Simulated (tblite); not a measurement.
# Geometry relaxation of C5H10NSi2

- system: C5H10NSi2, multiplicity 2
- method: GFN2-xTB geometry optimisation, gas phase (tblite 0.8.0)

It belongs to a series of runs on one base structure; here: H removed from sp3 C.

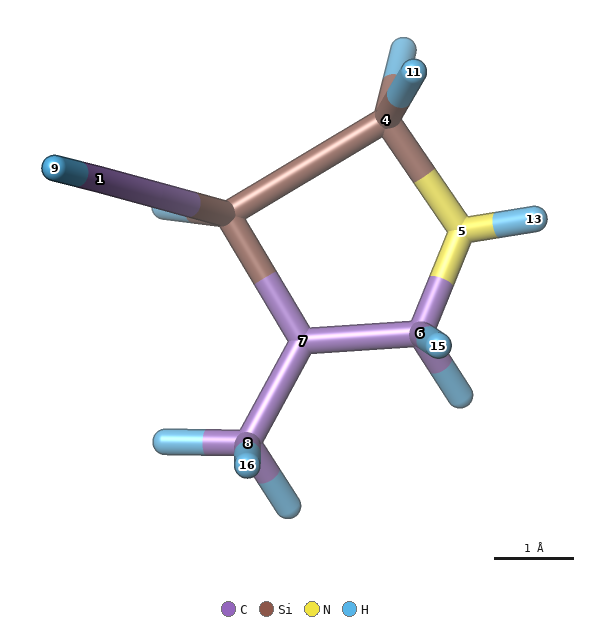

The structure as given in the input (stick view, seen at a tilt; atoms are numbered from 1 in the order of the input).

## The input
```
{"job": {"kind": "relax", "xc": "GFN2-xTB", "basis": "xTB"}, "charge": 0, "multiplicity": 2}
C      2.896000    -1.957700     0.479500
C      1.966900    -1.224200     0.747400
Si     0.550500    -0.116000     1.188900
Si     0.844900     2.071400     0.398700
N     -0.593900     2.037200    -0.538000
C     -1.148200     0.745400    -0.976000
C     -0.903300    -0.344700     0.031400
C     -1.541000    -1.673500    -0.126700
H      3.703000    -2.605700     0.236000
H      0.105700    -0.210700     2.610800
H      1.972200     2.226700    -0.542100
H      0.730600     3.149200     1.410600
H     -0.509700     2.661000    -1.335100
H     -2.215000     0.864600    -1.145200
H     -0.695700     0.460400    -1.928200
H     -1.120300    -2.205600    -0.975800
H     -2.620300    -1.556400    -0.303800
H     -1.431300    -2.315000     0.755800
```

The first line tells a small driver script what to run in tblite; the rest is the geometry in Å.

Launch command:
```bash
OMP_NUM_THREADS=1 python <driver script> task.json out
```

## The program's output
```
step      E/eV     max force
  0    -599.57467    1.175
  1    -599.62664    2.121
  2    -599.64910    1.978
  3    -599.68666    0.504
  4    -599.70907    0.385
  5    -599.73468    0.614
  6    -599.75528    0.529
  7    -599.77521    0.409
  8    -599.79197    0.335
  9    -599.80626    0.338
 10    -599.81665    0.263
 11    -599.82270    0.223
 12    -599.82658    0.139
 13    -599.82973    0.134
 14    -599.83269    0.124
 15    -599.83503    0.132
 16    -599.83650    0.100
 17    -599.83745    0.069
 18    -599.83834    0.072
 19    -599.83943    0.075
 20    -599.84057    0.090
 21    -599.84147    0.086
 22    -599.84205    0.055
 23    -599.84245    0.049
 24    -599.84280    0.045
 25    -599.84316    0.047
 26    -599.84344    0.048
 27    -599.84367    0.049
 28    -599.84386    0.036
 29    -599.84407    0.037
 30    -599.84433    0.046
 31    -599.84460    0.043
 32    -599.84482    0.039
 33    -599.84500    0.030
 34    -599.84517    0.035
 35    -599.84536    0.035
 36    -599.84550    0.030
 37    -599.84559    0.031
 38    -599.84569    0.028
 39    -599.84586    0.039
 40    -599.84612    0.049
 41    -599.84638    0.048
 42    -599.84658    0.038
 43    -599.84673    0.032
 44    -599.84696    0.041
 45    -599.84732    0.053
 46    -599.84773    0.044
 47    -599.84801    0.034
 48    -599.84816    0.029
 49    -599.84831    0.038
 50    -599.84849    0.046
 51    -599.84868    0.036
 52    -599.84884    0.023
 53    -599.84896    0.020
 54    -599.84905    0.024
 55    -599.84914    0.023
 56    -599.84921    0.021
 57    -599.84927    0.019
 58    -599.84932    0.016
 59    -599.84937    0.016
 60    -599.84941    0.013
 61    -599.84945    0.015
 62    -599.84949    0.012
 63    -599.84951    0.016
 64    -599.84955    0.018
 65    -599.84959    0.018
 66    -599.84964    0.026
 67    -599.84969    0.016
 68    -599.84973    0.016
 69    -599.84977    0.016
 70    -599.84981    0.018
 71    -599.84985    0.013
 72    -599.84988    0.009
```

## Trajectory as extended XYZ (Å, eV, eV/Å), 6 of the 73 frames kept, from step=0 to step=72
```
18
Properties=species:S:1:pos:R:3:forces:R:3 step=0 energy=-599.57467
C     2.8960   -1.9577    0.4795   -0.5530   0.3690   0.1440
C     1.9669   -1.2242    0.7474    0.7760  -0.8130  -0.0130
Si    0.5505   -0.1160    1.1889   -0.3100   1.1240  -0.1480
Si    0.8449    2.0714    0.3987    0.5030  -0.6670   0.7870
N    -0.5939    2.0372   -0.5380   -0.3240  -0.2150  -0.7820
C    -1.1482    0.7454   -0.9760    0.4520  -0.0010   0.9550
C    -0.9033   -0.3447    0.0314    0.4870   0.0460   0.1910
C    -1.5410   -1.6735   -0.1267   -0.6960   0.0860   0.0540
H     3.7030   -2.6057    0.2360   -0.2770   0.2720   0.0610
H     0.1057   -0.2107    2.6108    0.2160  -0.2510  -0.3150
H     1.9722    2.2267   -0.5421    0.1090   0.2170   0.2270
H     0.7306    3.1492    1.4106    0.0570  -0.1150  -0.4160
H    -0.5097    2.6610   -1.3351   -0.4830  -0.0410   0.1140
H    -2.2150    0.8646   -1.1452   -0.3590   0.0560  -0.0610
H    -0.6957    0.4604   -1.9282    0.0640  -0.1540  -0.3090
H    -1.1203   -2.2056   -0.9758    0.0220  -0.1440  -0.2040
H    -2.6203   -1.5564   -0.3038    0.1510  -0.0870  -0.1190
H    -1.4313   -2.3150    0.7558    0.1660   0.3170  -0.1670
18
Properties=species:S:1:pos:R:3:forces:R:3 step=14 energy=-599.83269
C     2.8586   -1.9522    0.5043    0.0780  -0.0550  -0.0150
C     1.9439   -1.2444    0.8370   -0.0110   0.0670  -0.0250
Si    0.5579   -0.0533    1.2012    0.0090  -0.0840  -0.0840
Si    0.8991    2.0643    0.3809   -0.0420  -0.0010  -0.0270
N    -0.5186    1.9792   -0.6052   -0.0010  -0.0480  -0.1030
C    -1.1234    0.7106   -0.9683    0.0580   0.0250   0.0950
C    -0.8535   -0.3670    0.0236    0.0720   0.0140  -0.0210
C    -1.5591   -1.6616   -0.1520   -0.0260   0.0460   0.0270
H     3.6652   -2.5779    0.2342   -0.0990   0.0410   0.0460
H     0.1773   -0.3342    2.5985   -0.0140   0.0270  -0.0110
H     2.1116    2.3266   -0.4194   -0.0090  -0.0220   0.0430
H     0.7372    3.2008    1.2948   -0.0370   0.0270  -0.0460
H    -0.7228    2.6965   -1.2872    0.0210  -0.0510   0.1110
H    -2.2117    0.8551   -1.0812    0.0450  -0.0020   0.0010
H    -0.7539    0.3754   -1.9608   -0.0660   0.0330   0.0280
H    -1.1548   -2.2150   -1.0069   -0.0120   0.0050   0.0250
H    -2.6271   -1.5180   -0.3402    0.0460   0.0040  -0.0020
H    -1.4345   -2.2785    0.7350   -0.0100  -0.0260  -0.0410
18
Properties=species:S:1:pos:R:3:forces:R:3 step=29 energy=-599.84407
C     2.8694   -1.9627    0.5099    0.0120  -0.0160   0.0130
C     1.9720   -1.2242    0.8216   -0.0110  -0.0030   0.0100
Si    0.5733   -0.0531    1.1903    0.0240  -0.0200  -0.0200
Si    0.8987    2.0724    0.3886    0.0080  -0.0030   0.0030
N    -0.4915    1.9605   -0.6229   -0.0040   0.0140  -0.0070
C    -1.1193    0.7044   -0.9637   -0.0030   0.0250   0.0010
C    -0.8227   -0.3826    0.0054    0.0030   0.0100  -0.0070
C    -1.5567   -1.6610   -0.1604   -0.0090  -0.0140   0.0080
H     3.6596   -2.6124    0.2572   -0.0230   0.0180   0.0110
H     0.1761   -0.3234    2.5850    0.0130  -0.0100  -0.0010
H     2.1400    2.3138   -0.3726   -0.0130   0.0110   0.0140
H     0.6878    3.2441    1.2473    0.0060  -0.0070  -0.0060
H    -0.7462    2.7035   -1.2532    0.0040  -0.0090  -0.0180
H    -2.2088    0.8595   -1.0314   -0.0300  -0.0030   0.0130
H    -0.8043    0.3740   -1.9745   -0.0030   0.0110  -0.0210
H    -1.1719   -2.2260   -1.0155    0.0190  -0.0040  -0.0140
H    -2.6207   -1.4962   -0.3450   -0.0060   0.0230   0.0010
H    -1.4434   -2.2843    0.7221    0.0120  -0.0240   0.0200
18
Properties=species:S:1:pos:R:3:forces:R:3 step=43 energy=-599.84673
C     2.8763   -1.9856    0.5367    0.0000   0.0010  -0.0050
C     1.9778   -1.2369    0.8177    0.0070   0.0020   0.0040
Si    0.5859   -0.0569    1.1735   -0.0090   0.0150   0.0040
Si    0.8924    2.0777    0.3889   -0.0060   0.0030  -0.0140
N    -0.4922    1.9645   -0.6324    0.0160  -0.0070  -0.0210
C    -1.1357    0.7137   -0.9623   -0.0100  -0.0060   0.0050
C    -0.8068   -0.3834   -0.0155   -0.0150  -0.0020   0.0130
C    -1.5467   -1.6602   -0.1677    0.0030  -0.0060  -0.0050
H     3.6650   -2.6407    0.2989    0.0120  -0.0160   0.0070
H     0.1985   -0.3348    2.5711   -0.0050   0.0060  -0.0150
H     2.1360    2.3376   -0.3609   -0.0070   0.0040  -0.0030
H     0.6710    3.2468    1.2493    0.0000  -0.0180   0.0040
H    -0.7267    2.6968   -1.2821   -0.0070   0.0280  -0.0090
H    -2.2293    0.8668   -0.9833   -0.0030   0.0250   0.0200
H    -0.8682    0.3976   -1.9918    0.0210   0.0030   0.0220
H    -1.1708   -2.2250   -1.0274   -0.0040  -0.0160   0.0050
H    -2.6121   -1.4902   -0.3403    0.0030  -0.0010   0.0020
H    -1.4232   -2.2814    0.7159    0.0040  -0.0140  -0.0160
18
Properties=species:S:1:pos:R:3:forces:R:3 step=58 energy=-599.84932
C     2.8871   -2.0159    0.5755    0.0020  -0.0030  -0.0050
C     1.9945   -1.2445    0.8109   -0.0100   0.0020   0.0060
Si    0.6034   -0.0553    1.1444    0.0060  -0.0110  -0.0060
Si    0.8961    2.0853    0.3735   -0.0010  -0.0140   0.0040
N    -0.4637    1.9606   -0.6754   -0.0020   0.0100  -0.0030
C    -1.1617    0.7267   -0.9517    0.0030   0.0080  -0.0010
C    -0.8057   -0.3794   -0.0251   -0.0030   0.0100   0.0050
C    -1.5338   -1.6632   -0.1820    0.0050   0.0050  -0.0050
H     3.6712   -2.6897    0.3752   -0.0050   0.0070   0.0020
H     0.2122   -0.3336    2.5407    0.0000   0.0120   0.0100
H     2.1298    2.3941   -0.3699    0.0030   0.0020  -0.0020
H     0.6526    3.2179    1.2778    0.0040   0.0010  -0.0040
H    -0.7187    2.6994   -1.3101    0.0010  -0.0020   0.0040
H    -2.2501    0.9134   -0.9051   -0.0020  -0.0110   0.0120
H    -0.9644    0.4029   -1.9930    0.0000  -0.0070  -0.0060
H    -1.1650   -2.2151   -1.0529   -0.0020  -0.0050  -0.0050
H    -2.6036   -1.5031   -0.3360    0.0050  -0.0020   0.0020
H    -1.3888   -2.2943    0.6915   -0.0020  -0.0020  -0.0090
18
Properties=species:S:1:pos:R:3:forces:R:3 step=72 energy=-599.84988
C     2.8845   -2.0205    0.5836   -0.0020   0.0020   0.0040
C     1.9876   -1.2548    0.8212    0.0050   0.0020   0.0010
Si    0.6046   -0.0555    1.1444   -0.0060   0.0050   0.0020
Si    0.9012    2.0818    0.3674    0.0020   0.0040   0.0000
N    -0.4595    1.9582   -0.6804    0.0010   0.0000   0.0020
C    -1.1678    0.7282   -0.9454    0.0020   0.0000  -0.0010
C    -0.8039   -0.3809   -0.0250   -0.0080   0.0020   0.0020
C    -1.5277   -1.6659   -0.1926    0.0000  -0.0020  -0.0030
H     3.6717   -2.6910    0.3857   -0.0010  -0.0040  -0.0020
H     0.2155   -0.3027    2.5478   -0.0010  -0.0060  -0.0020
H     2.1311    2.4009   -0.3780   -0.0030  -0.0060  -0.0010
H     0.6580    3.2096    1.2784    0.0040   0.0030  -0.0050
H    -0.7195    2.6984   -1.3110    0.0010   0.0040  -0.0010
H    -2.2550    0.9187   -0.8792    0.0070  -0.0060   0.0000
H    -0.9891    0.4028   -1.9899   -0.0070   0.0040   0.0050
H    -1.1631   -2.2079   -1.0716    0.0040   0.0010  -0.0020
H    -2.5984   -1.5063   -0.3400   -0.0020  -0.0030   0.0020
H    -1.3788   -2.3067    0.6729    0.0050  -0.0010  -0.0030
```

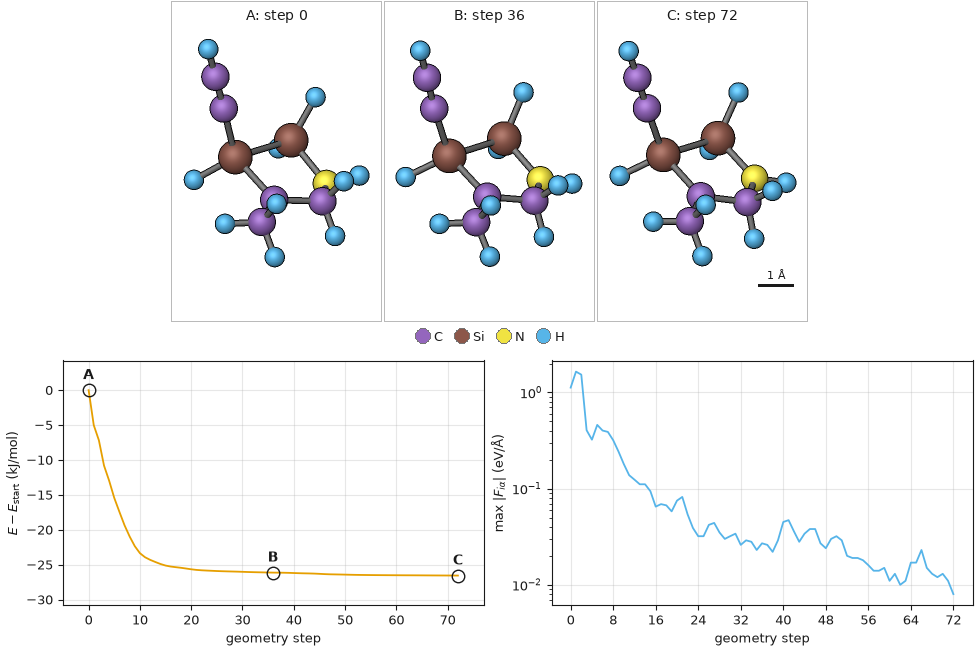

Frames of the relaxation (ball-and-stick view, seen at a tilt) above the curves, on which the letters mark them (steps are counted from 0).

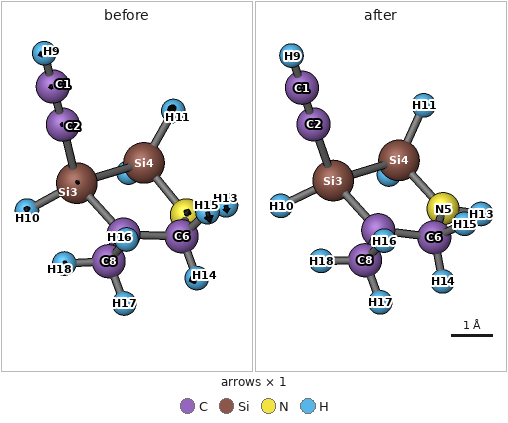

Before (left) and after (right) the relaxation, at one scale (ball-and-stick view, seen at a tilt). The black arrows give the displacements, at true length. After 72 geometry steps the energy has fallen by 26.6 kJ/mol. The largest force component goes from 1.1 to 0.008 eV/Å. The atom that moves furthest after the best rigid fit is H15 (0.31 Å). Largest moves by element: H 0.31 Å, N 0.21 Å, C 0.12 Å, Si 0.09 Å. Among the contacts that change: Si3–Si4 2.344 → 2.293 Å, N5–C6 1.472 → 1.444 Å, C6–H14 1.087 → 1.106 Å, C6–C7 1.504 → 1.486 Å. Among the angles that change: Si4–N5–H13 110.3° → 122.2°, C2–Si3–H10 114.6° → 104.7°, H11–Si4–H12 114.7° → 106.6°. (Atoms are counted from 1 in the order of the input.)

## Key numbers

```json
{"quantity": "outcome", "value": "converged"}
{"quantity": "total energy", "value": "−599.8499 eV"}
{"quantity": "hardware", "value": "1 CPU thread, shared host"}
{"quantity": "wall time", "value": "0.63 s"}
{"quantity": "peak memory", "value": "0.18 GiB"}
```

Hardware used: one thread of Arm Neoverse V1. The machine was shared with other jobs.
